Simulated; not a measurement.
## Band-structure calculation, with input and output: CdHg$_{3}$O$_{4}$

System: CdHg$_{3}$O$_{4}$ (Pm-3m, 8 atoms in the cell).
Method: DFT PBE, scalar-relativistic, plane waves, PAW, no spin polarisation.

The structure was made by a generator, so it may or may not be a known phase. Figures and captions count atoms from 1; the log counts them from 0 in places.

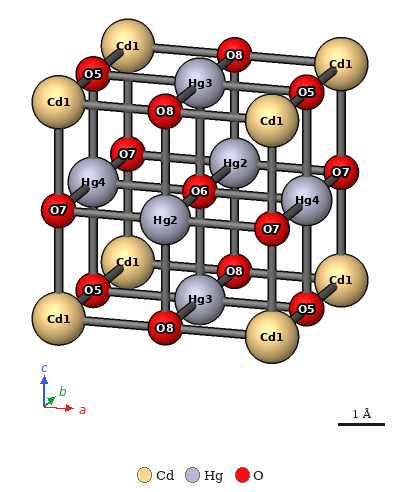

Fig. 1: The structure (ball-and-stick view of the cell of the calculation, seen slightly off an axis; atoms are numbered from 1 in the order of the input). An atom can appear more than once, as a periodic image. Near neighbours in the periodic cell (some may lie outside the picture): Cd has 6 O at 2.44 Å; Hg has 6 O at 2.44 Å; O has 2 Cd at 2.44 Å and 4 Hg at 2.44 Å; O has 6 Hg at 2.44 Å.

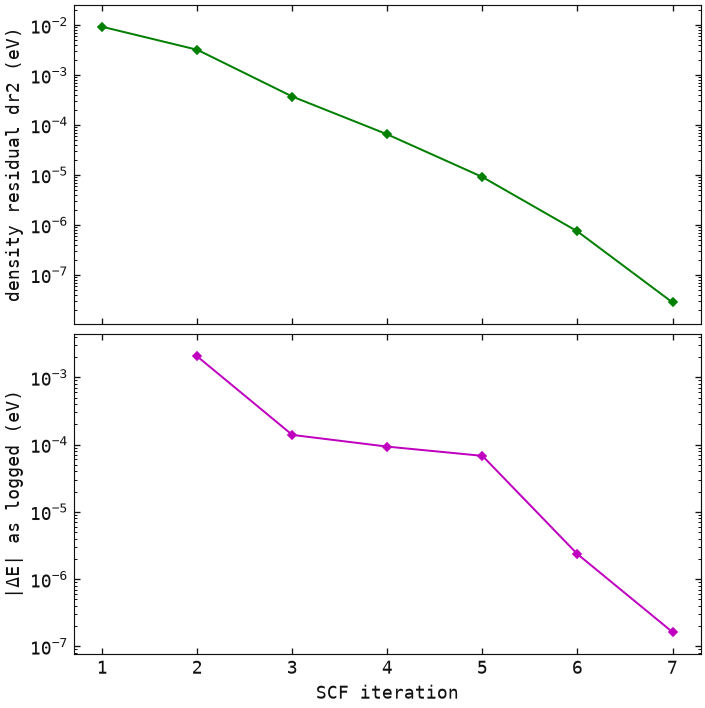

Fig. 2: Convergence of the self-consistent field: density residual dr2 and size of the energy change against the SCF iteration. The residual falls at every step.

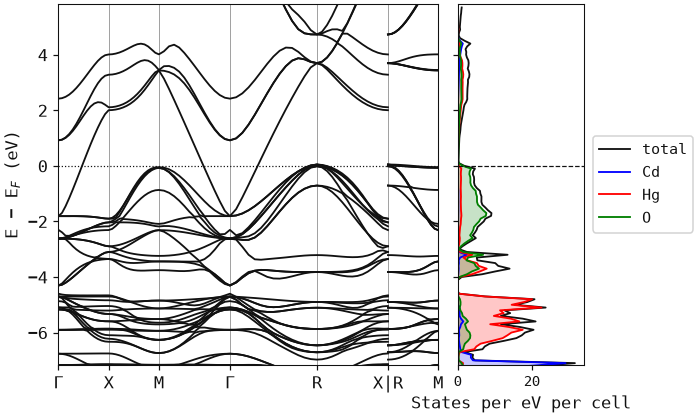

Fig. 3: Band structure along Γ–X–M–Γ–R–X|R–M and density of states (projected on Löwdin-orthogonalised atomic shells), with energies from the Fermi level. Bands cross the Fermi level: a metal at this level of theory.

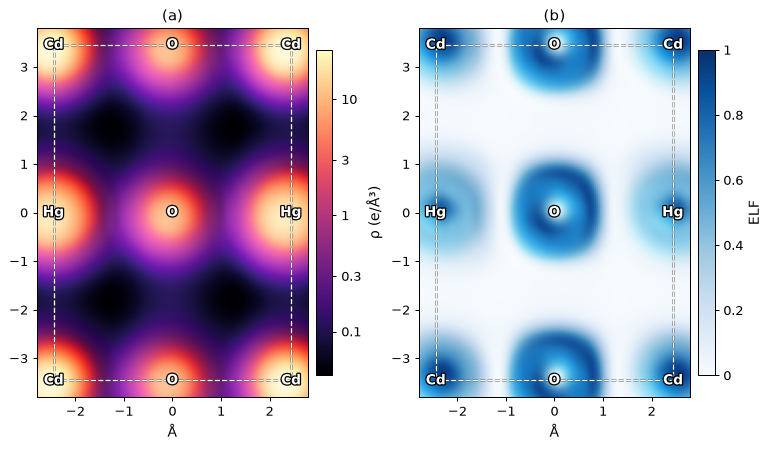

Fig. 4: (a) valence electron density; (b) electron localisation function on the (101) plane of the conventional cell. Atoms in the plane: Cd, Hg and O. Cd–O (2.44 Å): the density is about 0.29 e/Å³ at the midpoint; the ELF peaks at about 0.85 in the valence shell of O, 0.6 Å from its nucleus, and drops to about 0.10 between the two atoms; a polar contact without a shared pair, in a metal. Hg–O (2.44 Å): ρ at the midpoint is about 0.37 e/Å³, with its minimum of 0.33 e/Å³ about 1.3 Å from Hg; the ELF is about 0.15 at the midpoint (a polar contact without a shared pair, in a metal). Away from the nuclei the density in this plane falls to 0.04 e/Å³ at its lowest. The strong features right at Cd and Hg lie inside the PAW spheres (semicore, d or f shells) and say nothing about bonding. Core electrons are frozen (PAW), so the fields are smoothed inside the atomic spheres.

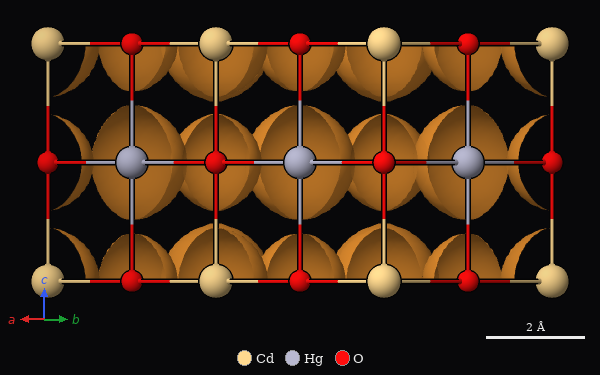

Fig. 5: Isosurface of the valence pseudo-density at 0.4 e/Å³ (orange), seen along [110]. Sticks mark near contacts. The outline is the cell set on symmetry axes. At this value the density breaks into separate islands; it holds about 85 % of the electrons treated as valence (semicore included). It is pinched off along the Cd–O (2.44 Å) and Hg–O (2.44 Å) contacts. On the grid the lowest density along these lines, outside the cores, is 0.28 e/Å³ (Cd–O, 2.44 Å) and 0.33 e/Å³ (Hg–O, 2.44 Å).

The input and output of the run follow.

Input
```yaml
crystal:
  lattice:
    - [4.8867270164, 0.0, 0.0]
    - [0.0, 4.8867270164, 0.0]
    - [0.0, 0.0, 4.8867270164]
  atoms:
    - { symbol: Cd, position: [0.0, 0.0, 0.0] }
    - { symbol: Hg, position: [0.5, 0.0, 0.5] }
    - { symbol: Hg, position: [0.5, 0.5, 0.0] }
    - { symbol: Hg, position: [0.0, 0.5, 0.5] }
    - { symbol: O, position: [0.0, 0.5, 0.0] }
    - { symbol: O, position: [0.5, 0.5, 0.5] }
    - { symbol: O, position: [0.0, 0.0, 0.5] }
    - { symbol: O, position: [0.5, 0.0, 0.0] }
basis:
  ecutwfc: 420
kpoints:
  mp_grid: { grid: [8, 8, 8] }
  band_path:
    path:
      - [[0.0, 0.0, 0.0], [0.0, 0.5, 0.0], [0.5, 0.5, 0.0], [0.0, 0.0, 0.0], [0.5, 0.5, 0.5], [0.0, 0.5, 0.0]]
      - [[0.5, 0.5, 0.5], [0.5, 0.5, 0.0]]
    npoints: 14
hamiltonian:
  xc: pbe
scf:
  occupations: { method: gaussian, width: 0.1 }
  n_extra_bands: 20
output:
  forces: true
  stress: true
  eigenvalues: true
  populations: true
  dos: { projected: true, de: 0.02, nscf_kmesh: { grid: [10, 10, 10] } }
  bader: true
  write_density: true
  write_potential: true
  elf: true
  volumetric_format: npy
```

Run as:
```bash
dft run input.yaml --threads 1 --pin off --max-ram 2560MiB --backend cpu --events-out ev --progress --plain --runs-dir out
```

Output
```
scf.n_extra_bands = 20 over 52 filled bands (N_el = 104.0): the run solves 72 bands
Engine: dft, x86_64-unknown-linux-gnu
Pseudopotentials: kind: paw
Pseudopotential: Cd, paw, valence charge 20, recommended cutoff 420 eV (normal), Cd.paw
Pseudopotential: Hg, paw, valence charge 20, recommended cutoff 420 eV (normal), Hg.paw
Pseudopotential: O, paw, valence charge 6, recommended cutoff 420 eV (normal), O.paw
Functional definition: PBE
  parameter kappa = 0.804
  parameter beta = 0.06672455060314922
  exchange = pbe_x(kappa = kappa, mu = beta*pi^2/3)
  correlation = pbe_c(beta = beta)
Crystal: 8 atoms, lattice volume = 116.696 Å³
Basis set: ecut = 420 eV, 2301 PW (Γ), exchange–correlation on 72×72×72 points (8 copies of the dense FFT grid, shifted against one another)
Bands: 72, of which v1, the nominal top of the filled ones, is band 52 counted from 1 (51 counted from 0)
Symmetry: 48 space group operations
Space group: Pm-3m (ITA 221), of the structure as read, at distance tolerance 4.9e-5 Å
k-points: 35 of 512
Non-local potential: Cd, projectors of the file, l = 0: 3, l = 1: 2, l = 2: 2, l = 3: 1
Non-local potential: Hg, projectors of the file, l = 0: 3, l = 1: 2, l = 2: 2, l = 3: 1
Non-local potential: O, projectors of the file, l = 0: 2, l = 1: 2, l = 2: 1
PAW form: soft (Blöchl's): semilocal exchange-correlation on the pseudo side does not see the compensation charge
PAW one-centre angular grid: Cd, 590 points (default); XC on 64 Gauss nodes
PAW one-centre angular grid: Hg, 590 points (default); XC on 64 Gauss nodes
PAW one-centre angular grid: O, 110 points (default); XC on 64 Gauss nodes
Initial density: superposition of atomic densities (neutral atoms: chi_scale 0, normalization atom), corrected by the library's trained network
Initial wavefunctions: pseudopotential atomic-orbital guess
Functional: x = pbe(κ = 0.804, μ = 0.2195149727645171), c = pbe(β = 0.06672455060314922)
SCF iter   1: F=—  HF=-51957.388790 eV  |F-HF|=—  |Δ(HF+E_count)|=         —  Δρ=2.49e-3  dr2=9.30e-3  ethr=1.77e-3  ⟨swp⟩=5.0  Hψ=8664  notcnv=0  defer=163
preconditioner: auto → Kerker (q_TF=auto, 2.676 Å⁻¹)  [metal: Δε(μ)=0.018 eV  Ē_g=15.428 eV  σ=0.100 eV  W_gap=0.10  n_scr=32 (ndim 8)  ℏωp=29.2 eV  f_vac=0.003  D(μ)=1.50/eV (n_scr^D=6)]
SCF iter   2: F=—  HF=-51957.390826 eV  |F-HF|=—  |Δ(HF+E_count)|=   2.04e-3  Δρ=1.25e-3  dr2=3.22e-3  ethr=8.95e-6  ⟨swp⟩=2.3  Hψ=3501  notcnv=0  defer=225
SCF iter   3: F=—  HF=-51957.390687 eV  |F-HF|=—  |Δ(HF+E_count)|=   1.39e-4  Δρ=2.89e-4  dr2=3.72e-4  ethr=3.10e-6  ⟨swp⟩=1.3  Hψ=2034  notcnv=0  defer=225
SCF iter   4: F=—  HF=-51957.390594 eV  |F-HF|=—  |Δ(HF+E_count)|=   9.31e-5  Δρ=1.51e-4  dr2=6.50e-5  ethr=3.58e-7  ⟨swp⟩=2.1  Hψ=2357  notcnv=0  defer=225
SCF iter   5: F=—  HF=-51957.390662 eV  |F-HF|=—  |Δ(HF+E_count)|=   6.79e-5  Δρ=6.09e-5  dr2=9.10e-6  ethr=6.25e-8  ⟨swp⟩=2.4  Hψ=3129  notcnv=0  defer=225
SCF iter   6: F=—  HF=-51957.390659 eV  |F-HF|=—  |Δ(HF+E_count)|=   2.35e-6  Δρ=2.03e-5  dr2=7.40e-7  ethr=8.75e-9  ⟨swp⟩=2.1  Hψ=2991  notcnv=0  defer=225
SCF iter   7: F=-51957.390659 eV  HF=-51957.390659 eV  |F-HF|=1.49e-8  |Δ(HF+E_count)|=   1.63e-7  Δρ=5.11e-6  dr2=2.80e-8  ethr=9.62e-11  ⟨swp⟩=13.7  Hψ=19452  notcnv=0
SCF 1 converged in 7 iterations: F = -51957.390659 eV  dr2 = 2.80e-8
  greatest PAW one-centre occupation: 1.000 electrons in one spin orbital (limit 2), on the Hg atom at site 2 (counted from 0), in its partial waves of l = 0
NSCF: frozen V_eff on 86 k-points
NSCF: frozen V_eff on 56 k-points
SCF converged after 7 iterations
Free energy (F): -51957.390659 eV
Harris-Foulkes:  -51957.390659 eV  (|F-HF|=1.49e-8)
Internal energy: -51957.383293 eV  (E = F + TS)
E sigma→0 (E₀):  -51957.386976 eV
Entropy (-TS):   -0.007366 eV (-0.921 meV/atom)
Fermi energy:    12.449050 eV
--- Per-component energies (eV) ---
  E_band       = -1501.577965
  E_kinetic    = 3000.593848
  E_local      = -11255.163439  (includes V_loc(G=0)·N_el)
  E_nonlocal   = 454.826785
  E_hartree    = 4839.364983
  E_xc         = -1126.082236
  E_vxc        = -1375.913754  (∫ρ·V_xc dr)
  E_paw        = -34548.760874  (= ΣΔE_a)
  E_vpaw       = -2004.655699  (= ΣTr[D̂ρ^β])
  E_aug_tail   = 0.011512  (compensation charges beyond the density's cutoff)
  E_ewald      = -13322.173872
  E_smearing   = -0.007366  (= −TS)
  E_closure    = -0.000000  (closes the sum)
  Σ components = -51957.390659   (vs F -51957.390659, Δ=0.00e0)
--- Forces (eV/Å), atoms counted from 1 ---
  atom   1  Cd    -0.00000000     0.00000000     0.00000000
  atom   2  Hg     0.00000000    -0.00000000     0.00000000
  atom   3  Hg    -0.00000000     0.00000000    -0.00000000
  atom   4  Hg     0.00000000     0.00000000     0.00000000
  atom   5  O      0.00000000    -0.00000000    -0.00000000
  atom   6  O      0.00000000    -0.00000000     0.00000000
  atom   7  O      0.00000000     0.00000000    -0.00000000
  atom   8  O      0.00000000    -0.00000000     0.00000000
  max |Σ_I F_I| component: 1.35e-28 eV/Å
--- Stress (GPa, compression-positive) ---
       -0.003795       0.000000       0.000000
        0.000000      -0.003795       0.000000
        0.000000       0.000000      -0.003795
  P = ⅓ Tr σ = -0.0038 GPa (-0.038 kbar)
--- Band table (eV; the first three rows and the last of 35) ---
  k-point 0: bands = ["-100.7996", "-100.7993", "-100.7993", "-88.6053", "-49.6949", "-49.6949", "-49.6949", "-49.3135", "-49.3135", "-49.3135", "-49.3094", "-49.3094", "-49.3094", "-49.3038", "-49.3038", "-49.3038", "-5.0631", "-4.5665", "-4.5059", "-4.5059", "5.2799", "5.2799", "5.2799", "5.6882", "5.6882", "6.5473", "6.5473", "6.5473", "7.2827", "7.2827", "7.2827", "7.3549", "7.3549", "7.5797", "7.7386", "7.7386", "7.7462", "7.7462", "7.7462", "7.8474", "8.1433", "8.1433", "8.1433", "9.8305", "9.8305", "9.8305", "9.8337", "9.8337", "9.8337", "10.1437", "10.6386", "10.6386", "10.6386", "13.3676", "13.3676", "14.8684", "19.7181", "19.7181", "19.7181", "23.8275", "23.8275", "23.8275", "24.1272", "24.1272", "24.1272", "24.2389", "24.2389", "24.2389", "25.9088", "28.7818", "28.7818", "28.7818"]
  k-point 1: bands = ["-100.7996", "-100.7993", "-100.7993", "-88.6053", "-49.6949", "-49.6949", "-49.6948", "-49.3133", "-49.3133", "-49.3132", "-49.3095", "-49.3095", "-49.3094", "-49.3041", "-49.3039", "-49.3039", "-5.0328", "-4.5619", "-4.5067", "-4.4926", "5.2816", "5.2816", "5.2838", "5.5961", "5.6894", "6.5479", "6.5525", "6.5525", "7.1518", "7.1987", "7.1987", "7.2766", "7.2861", "7.3387", "7.4036", "7.5741", "7.5741", "7.6715", "7.7462", "7.7925", "8.3864", "8.3864", "8.5488", "9.6200", "9.8217", "9.8217", "9.9079", "9.9079", "9.9301", "9.9592", "10.6397", "10.6397", "11.4400", "13.6302", "13.6711", "15.0637", "19.7230", "19.7453", "19.7453", "22.7994", "22.7994", "23.8541", "23.8545", "23.9547", "24.1978", "24.1978", "25.3521", "25.3521", "25.7129", "27.6155", "27.6155", "27.7539"]
  k-point 2: bands = ["-100.7995", "-100.7993", "-100.7993", "-88.6053", "-49.6948", "-49.6948", "-49.6948", "-49.3128", "-49.3128", "-49.3123", "-49.3096", "-49.3096", "-49.3094", "-49.3050", "-49.3043", "-49.3043", "-4.9504", "-4.5707", "-4.4975", "-4.4601", "5.2863", "5.2863", "5.2933", "5.3842", "5.6923", "6.5494", "6.5672", "6.5672", "6.6493", "6.7712", "6.8944", "7.0243", "7.0243", "7.2616", "7.3564", "7.3564", "7.3815", "7.6409", "7.7464", "7.7867", "8.7718", "8.7718", "8.8862", "9.2759", "9.7775", "9.7775", "10.0407", "10.0916", "10.0916", "10.1412", "10.6341", "10.6341", "12.5850", "14.2567", "14.4479", "15.5663", "19.8347", "19.8412", "19.8412", "21.7931", "21.7931", "23.1481", "23.2217", "23.9341", "24.2793", "24.2793", "25.3150", "25.6843", "26.4121", "26.4121", "26.8162", "26.8162"]
  k-point 34: bands = ["-100.7994", "-100.7994", "-100.7994", "-88.6053", "-49.6949", "-49.6949", "-49.6949", "-49.3146", "-49.3137", "-49.3137", "-49.3137", "-49.3061", "-49.3061", "-49.3061", "-49.3032", "-49.3032", "-4.4597", "-4.3794", "-4.3794", "-4.3794", "4.7909", "4.7909", "4.7909", "4.9241", "4.9241", "5.4750", "5.7399", "5.7399", "5.7399", "5.9895", "5.9895", "5.9895", "6.5778", "6.5778", "6.5778", "7.3426", "7.3426", "7.5519", "7.5519", "7.5519", "8.6290", "8.6290", "8.6290", "9.2375", "11.7398", "11.7398", "12.4368", "12.4368", "12.4368", "12.4967", "12.4967", "12.4967", "16.1426", "16.1457", "16.1457", "16.1457", "17.1769", "17.1769", "17.1769", "18.2760", "23.0927", "23.0927", "23.0927", "23.2337", "23.2337", "23.2860", "23.2860", "23.2860", "28.5170", "28.5170", "28.5170", "29.3804"]
--- Löwdin populations: 8 sites ---
  site symbol       q [e]
     0     Cd     18.6665
     1     Hg     18.8196
     2     Hg     18.8196
     3     Hg     18.8196
     4      O      7.0597
     5      O      7.0161
     6      O      7.0597
     7      O      7.0597
  spilling = 0.006535 (of n_electrons = 104.000000)
--- Bader charges: 8 sites ---
  site symbol  charge [e]  shift [e]
     0     Cd      1.1995     0.0019
     1     Hg      0.9096     0.0011
     2     Hg      0.9096     0.0011
     3     Hg      0.9096     0.0011
     4      O     -1.0009     0.0014
     5      O     -0.9254     0.0011
     6      O     -1.0009     0.0014
     7      O     -1.0009     0.0014
  estimated error of the sums over rays = 4.9e-4 e
```

File populations.tsv
```
# site	symbol	l	j	q
# orbitals = lowdin
# n_electrons = 104.000000
# spilling = 0.006535
0	Cd	0_4S	-	1.998722
0	Cd	0_5S	-	0.679386
0	Cd	1_4P	-	5.999326
0	Cd	2_4D	-	9.989065
1	Hg	0_5S	-	1.996530
1	Hg	0_6S	-	0.867705
1	Hg	1_5P	-	5.998870
1	Hg	2_5D	-	9.956458
2	Hg	0_5S	-	1.996530
2	Hg	0_6S	-	0.867705
2	Hg	1_5P	-	5.998870
2	Hg	2_5D	-	9.956458
3	Hg	0_5S	-	1.996530
3	Hg	0_6S	-	0.867705
3	Hg	1_5P	-	5.998870
3	Hg	2_5D	-	9.956458
4	O	0_2S	-	1.949985
4	O	1_2P	-	5.109723
5	O	0_2S	-	1.958379
5	O	1_2P	-	5.057689
6	O	0_2S	-	1.949985
6	O	1_2P	-	5.109723
7	O	0_2S	-	1.949985
7	O	1_2P	-	5.109723
```

Key numbers

- outcome: converged
- space group (tolerance 0.01 Å): Pm-3m (221)
- electrons treated: 104
- free energy: −51957.3907 eV
- Fermi energy: 12.449 eV
- gap on the k-point mesh: none (metallic)
- pressure: 0.00 GPa
- largest force (length of the vector): under 0.001 eV/Å
- hardware: 1 thread of Intel Xeon @ 2.50GHz (Skylake/Cascade Lake), 189 GiB of memory available, shared host
- wall time: 3.4 min
- peak memory: 0.69 GiB

Notes

Spin–orbit coupling is left out, which matters for Hg.
